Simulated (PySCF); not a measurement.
**Run report: BHO, excited-state calculation**

- system: BHO
- method: TDDFT PBE0/aug-cc-pVTZ, vertical, gas phase, core orbitals frozen in the response (PySCF 2.14.0)

The geometry comes from this level: PBE0-D3(BJ)/def2-TZVP.

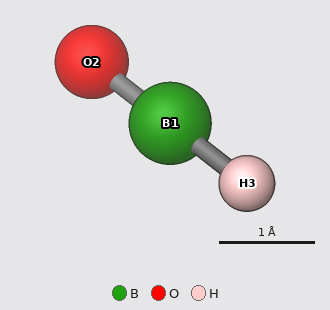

Figure 1. The input geometry (ball-and-stick view, seen at an oblique angle; atoms are numbered from 1 in the order of the input).

Input:
```
{"job": {"kind": "uv", "xc": "PBE0", "basis": "aug-cc-pVTZ", "ip": false, "dynamic": true}, "charge": 0, "multiplicity": 1}
B      0.011623     0.067921    -0.089031
O      1.201455    -0.065447    -0.126995
H     -1.153218     0.198437    -0.051894
```

The first line tells a small driver script what to run in PySCF; the rest is the geometry in Å.

Run on 1 CPU thread, shared host.

Run as:
```bash
OMP_NUM_THREADS=1 python <driver script> task.json out
```

The program's output:
```
coarse grid: 2792 points
cycle   1  E = -100.4924805267  dE =  1.512e-01  |g| = 8.154e-01  |ddm| = 3.835e+00
cycle   2  E = -99.7201132798  dE =  7.724e-01  |g| = 2.061e+00  |ddm| = 2.832e+00
cycle   3  E = -100.6267561414  dE = -9.066e-01  |g| = 6.086e-02  |ddm| = 2.015e+00
cycle   4  E = -100.6277230660  dE = -9.669e-04  |g| = 2.606e-02  |ddm| = 1.735e-01
cycle   5  E = -100.6278747296  dE = -1.517e-04  |g| = 5.623e-03  |ddm| = 4.725e-02
cycle   6  E = -100.6278809083  dE = -6.179e-06  |g| = 8.870e-04  |ddm| = 6.531e-03
final grid: 27792 points
cycle   7  E = -100.6257882363  dE = -6.407e-06  |g| = 1.232e-02  |ddm| = 9.709e-02
cycle   8  E = -100.6256851337  dE =  1.031e-04  |g| = 2.675e-02  |ddm| = 3.960e-02
cycle   9  E = -100.6258151562  dE = -1.300e-04  |g| = 3.786e-04  |ddm| = 2.740e-02
cycle  10  E = -100.6258151901  dE = -3.388e-08  |g| = 7.810e-05  |ddm| = 7.594e-04
cycle  11  E = -100.6258151914  dE = -1.305e-09  |g| = 2.845e-05  |ddm| = 1.818e-04
cycle  12  E = -100.6258151915  dE = -1.648e-10  |g| = 1.969e-06  |ddm| = 3.582e-05
```

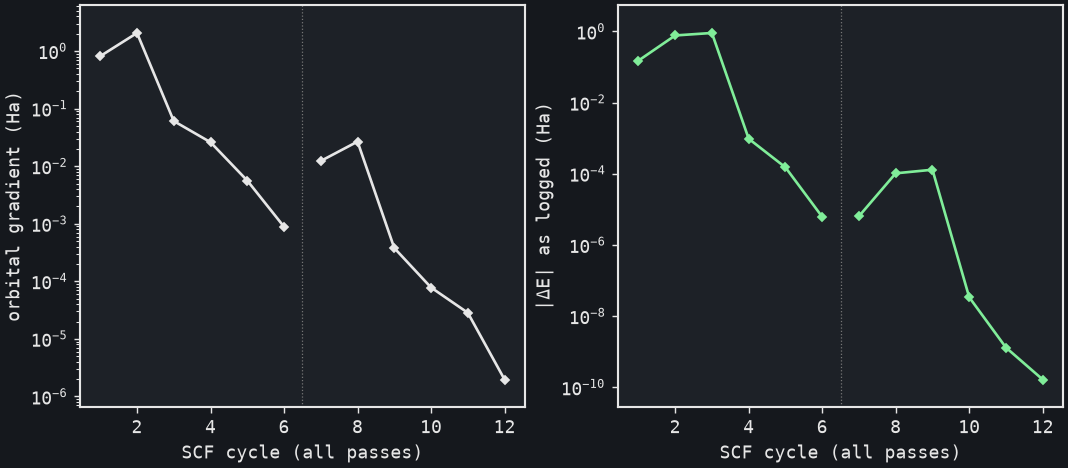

Figure 2. Convergence of the self-consistent field: orbital gradient and size of the energy change against the SCF cycle. The dotted line marks the change from a coarse to the final integration grid. The first 6 cycles use a coarse grid, the final grid takes over at cycle 7, and the field converges after 12 cycles in all.

```
converged SCF energy = -100.6258151915

Static polarisability (au): isotropic 16.696, principal 14.418 14.418 21.253

Singlet excitations
state   eV       nm        f      main configurations
  1   7.9341    156.3   0.00000   H->L 0.47, H-1->L+1 0.47
  2   8.1496    152.1   0.00000   H->L+1 0.26, H-1->L 0.26, H-1->L+1 0.22
  3   8.1496    152.1   0.00000   H-1->L+1 0.26, H->L 0.26, H->L+1 0.22
  4   9.4771    130.8   0.08257   H->L+3 0.57, H->L+2 0.39
  5   9.4772    130.8   0.08256   H-1->L+3 0.57, H-1->L+2 0.39
  6   9.6963    127.9   0.00023   H-2->L 0.94
  7   9.6963    127.9   0.00023   H-2->L+1 0.94
  8   9.8121    126.4   0.00006   H->L+2 0.59, H->L+3 0.37
  9   9.8121    126.4   0.00006   H-1->L+2 0.59, H-1->L+3 0.37
 10  10.1027    122.7   0.07477   H-1->L 0.37, H->L+1 0.37, H-1->L+4 0.09

Triplet excitations (Tamm-Dancoff, eV): 6.7427 7.2297 7.2297 7.9519
```

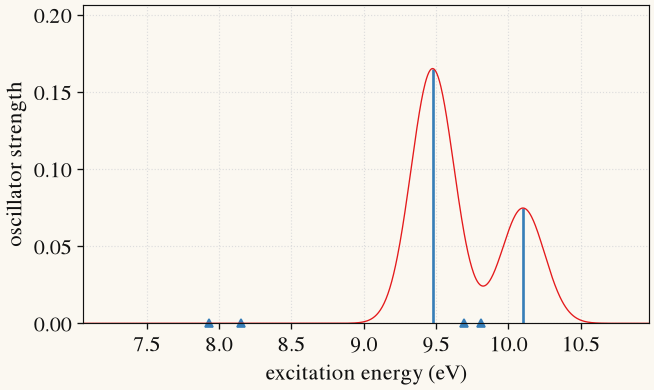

Figure 3. Computed excitations as sticks (degenerate states added up, dark ones marked on the axis), with a Gaussian envelope of 0.35 eV full width at half maximum, scaled to the tallest. Of the 10 states the lowest lies at 7.93 eV (f = 0.000); the strongest line is at 9.48 eV, or 131 nm (f = 0.165, summed over 2 states that lie within 0.004 eV).

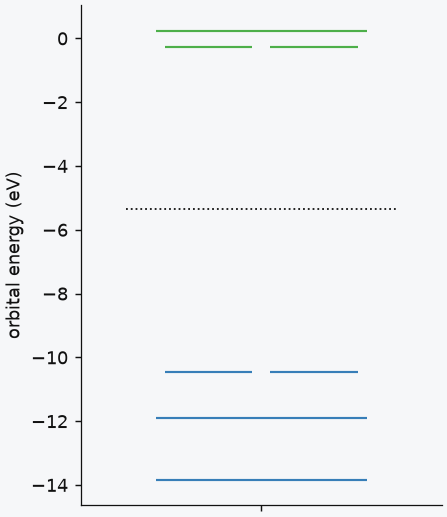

Figure 4. Orbital energies near the frontier; the dotted line parts filled from empty levels, and levels within 0.02 eV of each other stand side by side. Highest filled −10.45 eV, lowest empty −0.27 eV, 10.18 eV apart.

Results in brief:

| quantity | value |
| --- | --- |
| outcome | converged |
| total energy | −100.625815 hartree |
| HOMO | −10.45 eV |
| LUMO | −0.27 eV |
| dipole moment | 2.79 D |
| mean polarisability | 16.70 a.u. |
| lowest singlet excitation | 7.93 eV |
| wall time | 1.9 s |
| peak memory | 0.35 GiB |

Hardware: one thread of Arm Neoverse V2. The machine was shared with other jobs.
